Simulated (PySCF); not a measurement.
Run report: Al₄N₄H₇F, geometry relaxation

- system: Al₄N₄H₇F
- method: PBE0-D3(BJ)/def2-SVP geometry optimisation, gas phase (PySCF 2.14.0)

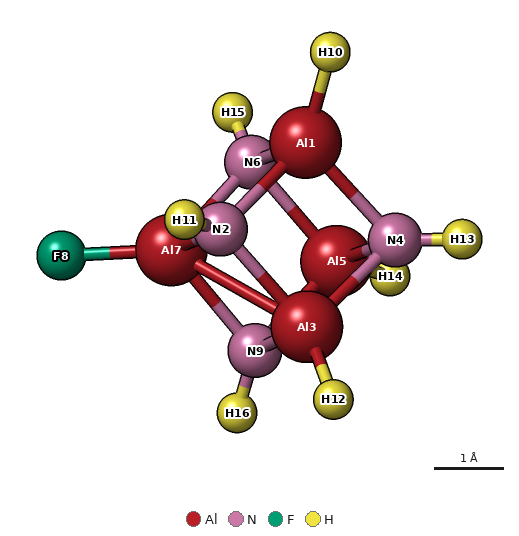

Fig. 1: The starting structure (ball-and-stick view, seen at a tilt; atoms are numbered from 1 in the order of the input). Sticks mark near contacts.

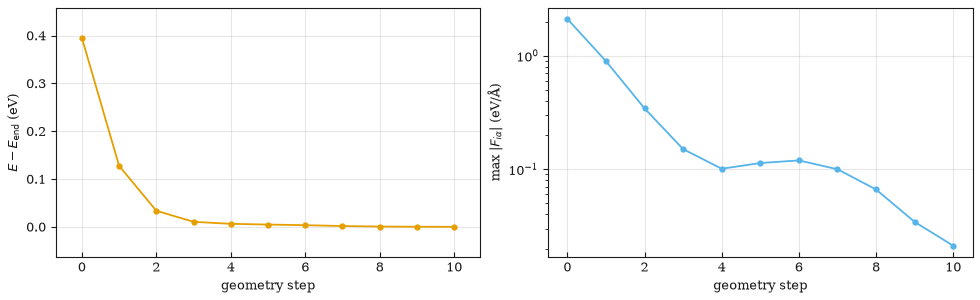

Fig. 2: Progress of the relaxation, step by step (steps are counted from 0).

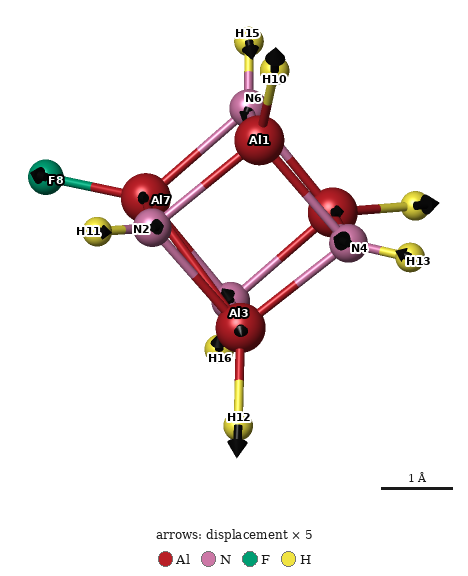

Fig. 3: The starting structure with the displacements as black arrows, magnified 5 times (ball-and-stick view, seen at a tilt). The two geometries are laid on each other by the best rigid fit. The energy falls by 0.395 eV in 10 geometry steps. The largest force component goes from 2.1 to 0.021 eV/Å. H12 moves most after the best rigid fit: 0.100 Å. By element the largest moves are H 0.100 Å, N 0.076 Å, F 0.060 Å, Al 0.040 Å. Among the contacts that change: Al1–H10 1.483 → 1.582 Å, Al3–H12 1.518 → 1.582 Å, Al3–Al7 2.662 → 2.723 Å, N4–Al5 1.982 → 1.933 Å. Among the angles that change: Al3–N4–Al5 86.2° → 90.8°, N2–Al3–N9 93.2° → 89.2°, Al1–N4–H13 129.2° → 125.2°. (Atoms are counted from 1 in the order of the input.)

These pictures come from the run below.

**Input file**
```
{"job": {"xc": "PBE0", "basis": "def2-SVP", "d3": "d3bj", "grid": 2, "kind": "geom", "shake": 0.01}, "charge": 0, "multiplicity": 1}
Al     1.228446    -0.945353     0.668998
N      1.181009    -0.344355    -1.195150
Al     0.622487     1.417289    -0.569243
N      0.770886     0.859982     1.295533
Al    -1.133841     0.329134     1.152383
N     -0.663123    -1.462816     0.597600
Al    -0.683589    -0.808413    -1.220550
F     -1.382604    -1.614629    -2.468085
N     -1.249181     0.972804    -0.655150
H      2.305756    -1.761029     1.279960
H      1.856892    -0.558179    -1.909530
H      1.230514     2.713004    -1.074224
H      1.144999     1.372990     2.056832
H     -2.182772     0.642474     2.226511
H     -1.064760    -2.354279     0.925442
H     -1.992571     1.530060    -1.089181
```

The first line tells a small driver script what to run in PySCF; the rest is the geometry in Å.

Launch command:
```bash
OMP_NUM_THREADS=1 python <driver script> task.json out
```

**The program's output**
```
step   0  E = -1291.92168213  max force = 0.041144
step   1  E = -1291.93152177  max force = 0.017458
step   2  E = -1291.93497575  max force = 0.006695
step   3  E = -1291.93582728  max force = 0.002929
step   4  E = -1291.93598136  max force = 0.001965
step   5  E = -1291.93603882  max force = 0.002207
step   6  E = -1291.93608707  max force = 0.002328
step   7  E = -1291.93615013  max force = 0.001947
step   8  E = -1291.93619043  max force = 0.001290
step   9  E = -1291.93620667  max force = 0.000670
step  10  E = -1291.93621297  max force = 0.000412
optimisation converged
```

**Trajectory as extended XYZ (Å, eV, eV/Å), 7 of the 11 frames kept, from step=0 to step=10**
```
16
Properties=species:S:1:pos:R:3:forces:R:3 step=0 energy=-35154.97960
Al    1.2285   -0.9454    0.6690   -0.7973   0.9610  -0.3084
N     1.1810   -0.3444   -1.1951   -1.3308   0.1904   1.2094
Al    0.6225    1.4173   -0.5692    0.4177  -0.0150   0.3319
N     0.7709    0.8600    1.2955   -1.4836  -1.6062  -2.1157
Al   -1.1338    0.3291    1.1524    0.1912   0.1402   0.4696
N    -0.6631   -1.4628    0.5976    0.3774   0.3913  -0.4679
Al   -0.6836   -0.8084   -1.2206    0.0466   0.1389   0.2622
F    -1.3826   -1.6146   -2.4681   -0.4053  -0.4211  -0.6469
N    -1.2492    0.9728   -0.6552    0.5437  -0.7683  -0.1233
H     2.3058   -1.7610    1.2800    1.1828  -0.9540   0.6301
H     1.8569   -0.5582   -1.9095    0.2747  -0.0320  -0.2762
H     1.2305    2.7130   -1.0742    0.3648   0.8717  -0.3915
H     1.1450    1.3730    2.0568    0.4943   0.5705   0.8514
H    -2.1828    0.6425    2.2265   -0.4943   0.1504   0.5372
H    -1.0648   -2.3543    0.9254    0.2718   0.6528  -0.1991
H    -1.9926    1.5301   -1.0892    0.3464  -0.2705   0.2371
16
Properties=species:S:1:pos:R:3:forces:R:3 step=2 energy=-35155.34134
Al    1.2952   -0.6673    0.8680   -0.2132   0.2194  -0.0450
N     1.3059   -0.1867   -1.0015    0.1110  -0.1693  -0.2865
Al    0.4561    1.5102   -0.6296   -0.1274  -0.2662   0.1100
N     0.3923    1.0267    1.2401    0.3443   0.0539   0.2208
Al   -1.3287    0.2071    1.0402    0.1255  -0.1213  -0.2444
N    -0.4380   -1.4768    0.6237   -0.2079  -0.2113   0.0505
Al   -0.4134   -1.0189   -1.2354    0.0753   0.1183   0.1344
F    -0.8979   -2.0025   -2.4963    0.1094  -0.0223   0.0415
N    -1.2724    0.6330   -0.8605   -0.1433   0.3358   0.0212
H     2.4933   -1.3487    1.6441    0.0177   0.0803   0.0515
H     2.1036   -0.3042   -1.6222   -0.0294   0.0011   0.0247
H     0.9463    2.9067   -1.1902   -0.0735   0.0048  -0.0208
H     0.6307    1.6555    2.0039    0.0106  -0.0280  -0.0387
H    -2.5307    0.4360    2.0449   -0.0305  -0.0486  -0.0500
H    -0.7011   -2.3850    1.0006   -0.0014   0.0565  -0.0197
H    -2.0493    1.0061   -1.4020    0.0329  -0.0030   0.0506
16
Properties=species:S:1:pos:R:3:forces:R:3 step=3 energy=-35155.36451
Al    1.2900   -0.6602    0.8705   -0.0961   0.0397  -0.0650
N     1.3095   -0.1931   -1.0115   -0.0999  -0.0714  -0.0329
Al    0.4510    1.5046   -0.6246    0.0099  -0.1309   0.0639
N     0.4078    1.0255    1.2494    0.0652  -0.1026  -0.0070
Al   -1.3285    0.1994    1.0312    0.1250  -0.0046  -0.0698
N    -0.4480   -1.4847    0.6211   -0.0408   0.0554  -0.0517
Al   -0.4074   -1.0159   -1.2352   -0.0346   0.1506   0.0907
F    -0.8784   -2.0024   -2.4963    0.0666  -0.0383  -0.0018
N    -1.2783    0.6502   -0.8571    0.0917   0.0307   0.0697
H     2.4895   -1.3314    1.6541    0.0075   0.0606   0.0360
H     2.1052   -0.3122   -1.6324    0.0051   0.0062   0.0056
H     0.9328    2.9023   -1.1845   -0.0529   0.0247  -0.0276
H     0.6524    1.6508    2.0123   -0.0024   0.0036  -0.0045
H    -2.5366    0.4187    2.0274   -0.0394  -0.0314  -0.0198
H    -0.7151   -2.3913    0.9950   -0.0045   0.0080   0.0025
H    -2.0542    1.0310   -1.3920   -0.0005  -0.0003   0.0117
16
Properties=species:S:1:pos:R:3:forces:R:3 step=5 energy=-35155.37026
Al    1.2847   -0.6589    0.8699    0.0101  -0.1078  -0.0527
N     1.3064   -0.1957   -1.0143   -0.0145  -0.0004   0.0132
Al    0.4510    1.5009   -0.6162    0.1029   0.0175   0.0172
N     0.4146    1.0149    1.2555   -0.0314  -0.0145  -0.0054
Al   -1.3263    0.1928    1.0255    0.0277   0.0544   0.0704
N    -0.4545   -1.4846    0.6115    0.0124   0.0065  -0.0098
Al   -0.4038   -1.0070   -1.2373   -0.1135   0.0511  -0.0194
F    -0.8599   -1.9954   -2.5024    0.0409  -0.0236  -0.0042
N    -1.2730    0.6607   -0.8508    0.0174  -0.0281  -0.0127
H     2.4848   -1.3199    1.6612    0.0055   0.0388   0.0239
H     2.1024   -0.3141   -1.6346    0.0088   0.0087   0.0065
H     0.9229    2.9038   -1.1752   -0.0404   0.0076  -0.0142
H     0.6608    1.6367    2.0204   -0.0059   0.0081  -0.0005
H    -2.5440    0.4003    2.0142   -0.0189  -0.0191  -0.0185
H    -0.7257   -2.3914    0.9813    0.0017   0.0013   0.0037
H    -2.0484    1.0481   -1.3811   -0.0029  -0.0003   0.0025
16
Properties=species:S:1:pos:R:3:forces:R:3 step=7 energy=-35155.37329
Al    1.2798   -0.6739    0.8645    0.0260  -0.1001  -0.0150
N     1.3069   -0.1902   -1.0122    0.0694   0.0338  -0.0014
Al    0.4605    1.5045   -0.5979    0.0674   0.0446   0.0102
N     0.4131    0.9965    1.2679   -0.0143   0.0714   0.0271
Al   -1.3260    0.1850    1.0250   -0.0281   0.0397   0.0642
N    -0.4609   -1.4884    0.5920    0.0221  -0.0466   0.0241
Al   -0.4055   -0.9891   -1.2498   -0.0732  -0.0394  -0.0574
F    -0.8378   -1.9746   -2.5262    0.0191   0.0055   0.0103
N    -1.2641    0.6729   -0.8456   -0.0741  -0.0019  -0.0554
H     2.4794   -1.3241    1.6654    0.0022   0.0142   0.0093
H     2.1076   -0.3012   -1.6280   -0.0039  -0.0041  -0.0007
H     0.9155    2.9167   -1.1491   -0.0169  -0.0048   0.0004
H     0.6560    1.6124    2.0388    0.0081  -0.0078  -0.0011
H    -2.5582    0.3732    2.0007   -0.0007  -0.0067  -0.0138
H    -0.7362   -2.3973    0.9532   -0.0021  -0.0079  -0.0016
H    -2.0383    1.0690   -1.3711   -0.0011   0.0100   0.0009
16
Properties=species:S:1:pos:R:3:forces:R:3 step=8 energy=-35155.37439
Al    1.2773   -0.6857    0.8608    0.0122  -0.0534   0.0021
N     1.3095   -0.1847   -1.0104    0.0595   0.0389   0.0027
Al    0.4667    1.5084   -0.5848    0.0206   0.0227   0.0099
N     0.4115    0.9860    1.2770   -0.0076   0.0661   0.0152
Al   -1.3271    0.1801    1.0253   -0.0268   0.0180   0.0246
N    -0.4641   -1.4932    0.5794    0.0217  -0.0324   0.0230
Al   -0.4070   -0.9780   -1.2593   -0.0215  -0.0475  -0.0372
F    -0.8252   -1.9593   -2.5434    0.0049   0.0119   0.0087
N    -1.2612    0.6808   -0.8438   -0.0664  -0.0024  -0.0395
H     2.4761   -1.3314    1.6665    0.0001   0.0017   0.0018
H     2.1129   -0.2907   -1.6236   -0.0099  -0.0114  -0.0082
H     0.9122    2.9261   -1.1288   -0.0023  -0.0045   0.0045
H     0.6532    1.5970    2.0522    0.0151  -0.0147   0.0022
H    -2.5671    0.3568    1.9929    0.0034  -0.0010  -0.0060
H    -0.7416   -2.4040    0.9341   -0.0056  -0.0067  -0.0061
H    -2.0343    1.0830   -1.3665    0.0024   0.0145   0.0025
16
Properties=species:S:1:pos:R:3:forces:R:3 step=10 energy=-35155.37500
Al    1.2755   -0.6977    0.8571   -0.0059   0.0088   0.0023
N     1.3133   -0.1762   -1.0087    0.0043   0.0194   0.0135
Al    0.4706    1.5137   -0.5703   -0.0185  -0.0108   0.0029
N     0.4100    0.9769    1.2867   -0.0144   0.0086  -0.0139
Al   -1.3295    0.1744    1.0255    0.0030  -0.0026  -0.0178
N    -0.4656   -1.4994    0.5668    0.0105   0.0085   0.0057
Al   -0.4073   -0.9677   -1.2693    0.0212  -0.0032   0.0095
F    -0.8161   -1.9408   -2.5617   -0.0043   0.0046  -0.0027
N    -1.2618    0.6885   -0.8426   -0.0006  -0.0202   0.0046
H     2.4728   -1.3448    1.6640   -0.0013  -0.0038  -0.0015
H     2.1168   -0.2790   -1.6222   -0.0094  -0.0110  -0.0110
H     0.9114    2.9364   -1.1034    0.0051   0.0014   0.0029
H     0.6540    1.5798    2.0675    0.0120  -0.0126   0.0062
H    -2.5741    0.3417    1.9876    0.0007   0.0003   0.0031
H    -0.7455   -2.4130    0.9127   -0.0074   0.0005  -0.0078
H    -2.0329    1.0985   -1.3620    0.0051   0.0122   0.0040
```

**Summary**

```json
{"quantity": "outcome", "value": "converged"}
{"quantity": "total energy", "value": "−1291.936213 hartree"}
{"quantity": "dipole moment", "value": "1.50 D"}
{"quantity": "point group", "value": "C3v"}
{"quantity": "hardware", "value": "1 CPU thread, shared host"}
{"quantity": "wall time", "value": "4.5 min"}
{"quantity": "peak memory", "value": "0.88 GiB"}
```

Hardware used: one thread of Arm Neoverse V2. The machine was shared with other jobs.
